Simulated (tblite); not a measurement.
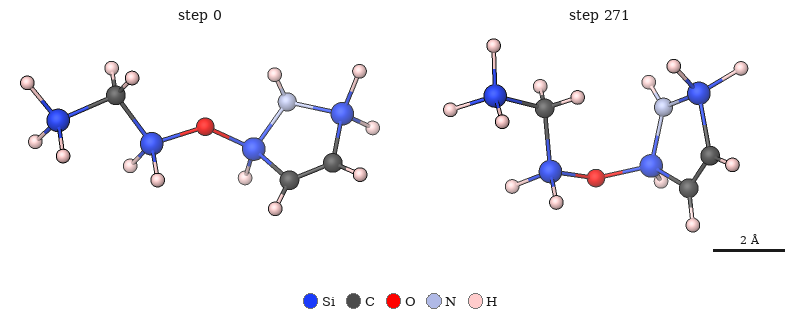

The structure of C₃H₁₃NOSi₄ before (left) and after (right) a relaxation, at one scale.

A ball-and-stick model, seen at a tilt.

The calculation used GFN2-xTB geometry optimisation, gas phase (tblite). 

What changed between the two?

Answer. An H atom moves most after the best rigid fit: 2.77 Å. By element the largest moves are H 2.77 Å, O 1.75 Å, Si 1.67 Å, C 1.01 Å, N 0.73 Å. Near-neighbour distances that change, for instance: C–Si 1.830 → 1.896 Å, C–Si 1.850 → 1.893 Å, O–Si 1.662 → 1.628 Å, H–Si 1.493 → 1.465 Å. Bond angles that change, for instance: Si–N–H 105.7° → 121.1°, Si–N–H 106.6° → 121.3°, Si–N–Si 105.5° → 117.5°. Among other motions, torsion angles change about O–Si by about 140°, O–Si by about 135°. After 271 geometry steps the energy has fallen by 14.7 kcal/mol. Cost: 6.2 s on 1 thread of Arm Neoverse N1 (shared host).
